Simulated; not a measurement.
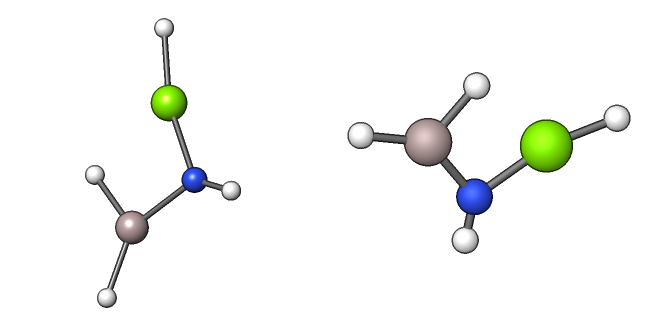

Two views of one molecule. Colours: magnesium green, nitrogen blue, aluminium light grey, hydrogen white.

Computed geometry: PBE0-D4/def2-TZVP optimisation. No frequency run is at hand to confirm it as a minimum.

> Count the atoms of each element.

AlH₄MgN, 7 atoms: 1 aluminium, 4 hydrogen, 1 magnesium and 1 nitrogen.

> How many bonds of each kind are drawn?

2 Al–H, 1 Mg–N, 1 Al–N, 1 Mg–H, 1 N–H. Sticks follow a distance rule.

The parts below concern this one geometry. Atoms keep their numbers from picture to picture.

## Geometry

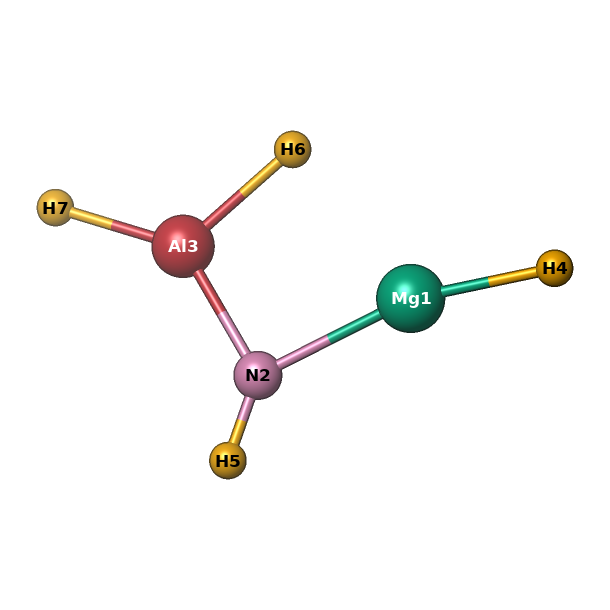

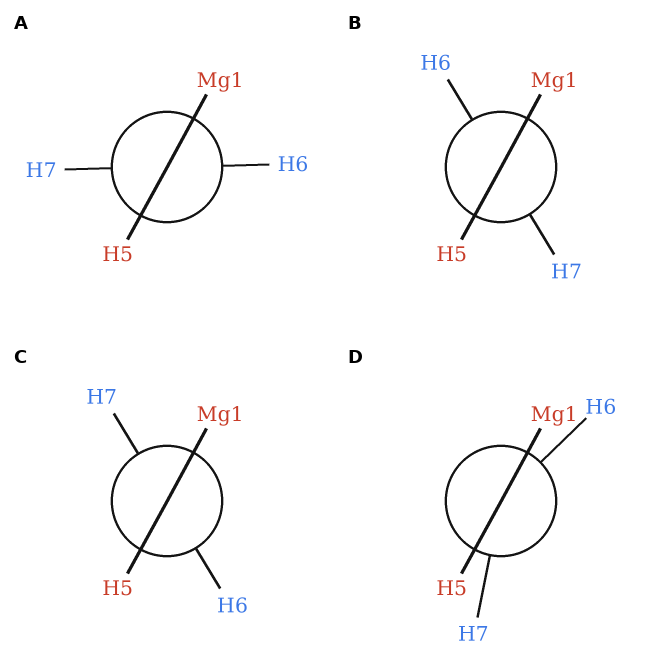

Depth is shown by fading: the farther an atom, the more it takes the colour of the background. Bonds that would overlap in a projection are set slightly apart. No frequency run is at hand to confirm it as a minimum.

> Which Newman projection shows the view along N2–Al3, with N2 in front?

D. The torsion angle Mg1–N2–Al3–H6 is 0°, synperiplanar (eclipsed).

## Electronic properties

No frequency run is at hand to confirm it as a minimum. Method: RKS PBE0-D4/def2-TZVPP.

> What is the HOMO energy (Kohn–Sham orbital)?

−7.33 eV.

> What is the LUMO energy (Kohn–Sham orbital)?

−0.96 eV.

> What is the dispersion correction?

−9.9 kJ/mol.

## Charges

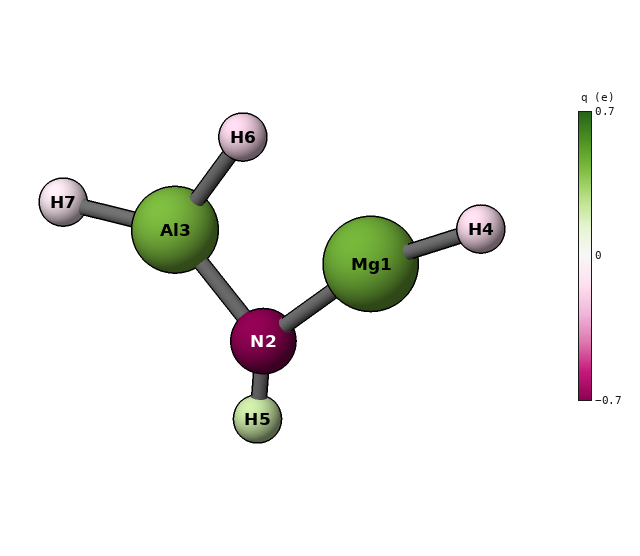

Atoms are coloured by their Mulliken charges. No frequency run is at hand to confirm it as a minimum. Method: RKS PBE0-D4/def2-TZVP.

List the Mulliken charges.

```csv
atom,value (e)
Mg1,0.45
N2,−0.69
Al3,0.43
H4,−0.15
H5,0.22
H6,−0.17
H7,−0.09
```

## Dipole moment

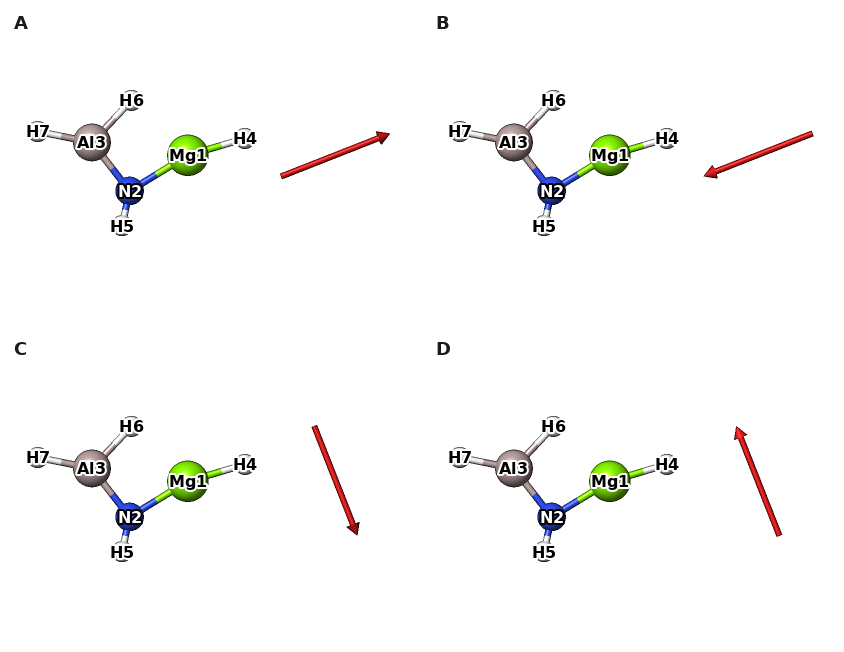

The same molecule four times, each with an arrow. No frequency run is at hand to confirm it as a minimum. Method: RKS PBE0-D4/def2-TZVP.

> Which arrow points along the dipole moment, from the negative to the positive end?

B. The dipole moment is 1.81 D; it points from the side of H4 to the side of H7 (the outermost atoms at the two ends).

Mulliken values depend strongly on the basis set and can even reverse the polarity of a bond.

Wall time of the runs with 7 atoms in the input: PBE0-D4/def2-TZVPP, 3.5 s; PBE0-D4/def2-TZVP, 18 s. They ran on 2 threads of Arm Neoverse V1. Launch command: `dft run in.yaml --threads 2 --pin off --events-out ev --progress --plain --max-ram 4352MiB`. The times give a sense of scale, and aren't a controlled comparison. The hosts were shared, so the times are rough. The program was a development build.
